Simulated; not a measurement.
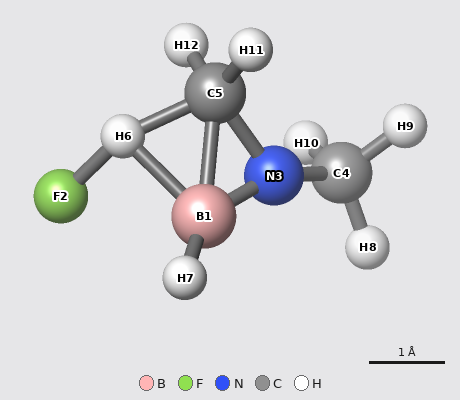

C2H7BFN, before the constrained relaxation. A ball-and-stick model, seen at a tilt.

The reaction that was planned forms F2–H6, B1–C5 and breaks B1–F2, C5–H6 (atoms numbered from 1 in input order).

Theory: RKS PBE0-D4/def2-SVP.

The input:
```yaml
crystal:
  periodic: [false, false, false]
  atoms:
    - {symbol: B, position_ang: [-0.387300, -0.624400, -1.045600]}
    - {symbol: F, position_ang: [1.462100, -1.459800, -1.445000]}
    - {symbol: N, position_ang: [-0.468100, -0.016400, 0.149900]}
    - {symbol: C, position_ang: [-0.669900, 0.043100, 1.557700]}
    - {symbol: C, position_ang: [0.500700, 0.748900, -0.633300]}
    - {symbol: H, position_ang: [1.087400, -0.260100, -1.364000]}
    - {symbol: H, position_ang: [-0.954100, -1.182000, -1.874800]}
    - {symbol: H, position_ang: [-1.385200, -0.722600, 1.853600]}
    - {symbol: H, position_ang: [-1.062600, 1.025000, 1.838300]}
    - {symbol: H, position_ang: [0.270700, -0.121900, 2.095200]}
    - {symbol: H, position_ang: [0.143900, 1.707000, -1.008200]}
    - {symbol: H, position_ang: [1.462400, 0.863200, -0.123800]}
basis:
  gaussian: {orbitals: def2-SVP}
hamiltonian: {xc: pbe0, dispersion: d4}
relax: {f_tol: 0.04, max_steps: 150, escape_saddle: false, constraints: [{distance: [1, 5]}, {distance: [0, 4]}, {distance: [0, 1]}, {distance: [4, 5]}]}
```

Launched with:
```bash
dft run in.yaml --threads 4 --pin off --events-out ev --progress --plain --max-ram 9574MiB
```

Q: Where does the constrained relaxation end?

A: After 7 geometry steps the energy has fallen by 1.97 kcal/mol. Largest force component left free by the constraints: 0.89 eV/Å at the start, 0.02 eV/Å at the end. The largest move after the best rigid fit is that of H10, 0.24 Å. Largest moves by element: H 0.24 Å, F 0.19 Å, N 0.18 Å, B 0.08 Å, C 0.06 Å. Among the contacts that change: B1–H7 1.149 → 1.190 Å, B1–H6 1.552 → 1.565 Å, C4–H8 1.089 → 1.098 Å, N3–C5 1.462 → 1.453 Å. Among the angles between lasting bonds that change: H6–C5–H12 87.1° → 82.8°, C4–N3–C5 127.0° → 130.8°, H6–C5–H11 127.0° → 123.7°. The run took 13 s on 4 threads of Arm Neoverse V2, with other jobs on the host.

The structure at the end:

```xyz
12

B    -0.3460   -0.6591   -0.9912
F     1.4743   -1.4048   -1.6301
N    -0.3226   -0.0927    0.2291
C    -0.7079    0.0575    1.5891
C     0.5481    0.7179   -0.6054
H     1.0814   -0.2202   -1.4608
H    -1.0281   -1.1574   -1.8295
H    -1.3997   -0.7500    1.8645
H    -1.2155    1.0227    1.7566
H     0.1670    0.0114    2.2599
H     0.1588    1.6935   -0.9358
H     1.5901    0.7812   -0.2465
```

The end point in the same view:

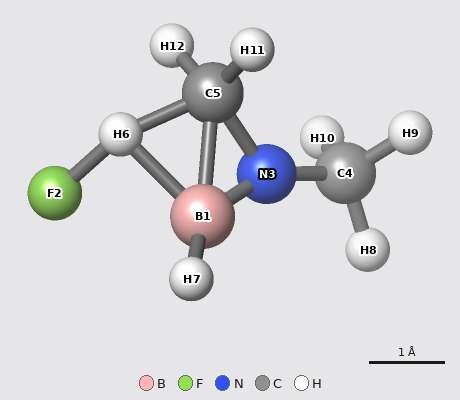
